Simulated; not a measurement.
Input

```
basis:
  gaussian:
    orbitals: def2-SVPD
crystal:
  periodic: [false, false, false]
  atoms:
    - {symbol: C, position_ang: [0.377843, 0.323397, 2.172606]}
    - {symbol: Cl, position_ang: [-1.487325, -1.661288, -0.976201]}
    - {symbol: F, position_ang: [0.012566, 1.061808, -1.373241]}
    - {symbol: In, position_ang: [0.944078, -0.433940, 0.217044]}
    - {symbol: Sn, position_ang: [0.279418, -0.694047, -2.485231]}
    - {symbol: H, position_ang: [1.130885, 1.040854, 2.529401]}
    - {symbol: H, position_ang: [-0.594571, 0.826296, 2.069862]}
    - {symbol: H, position_ang: [0.293095, -0.506681, 2.888418]}
hamiltonian:
  xc: pbe0
output: {forces: true, orbitals: {seedname: orbitals}}
```

Command:

```sh
dft run input.yaml --threads 2 --pin off --max-ram 4350MiB --events-out events.jsonl --progress --plain --runs-dir runs
```

Geometry: PBE0-D3(BJ)/def2-SVP; core potentials replace the inner electrons of In and Sn.

Theory: isolated molecule in a Gaussian basis; Kohn-Sham density functional theory, functional PBE0.

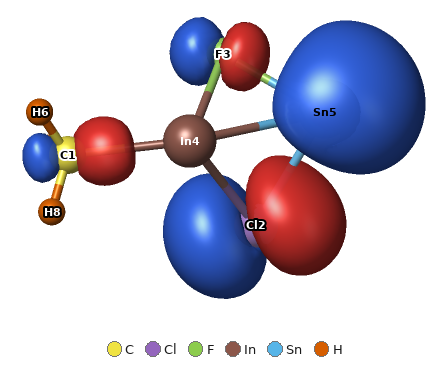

CH3ClFInSn. The HOMO−1 at ±0.1 Å⁻³ᐟ² (blue and red are the two phases), seen at a tilt.

> What is the character of this orbital?

By Hirshfeld shares it lies mainly on Cl2 (about 45 %), Sn5 (about 35 %) and F3 (about 10 %). Its energy is −8.36 eV.

The run behind this (8 atoms in its input) needed 10 s of wall time on 2 threads of Intel Xeon at 2.7 GHz. The host was shared with other jobs. The program was a development build.
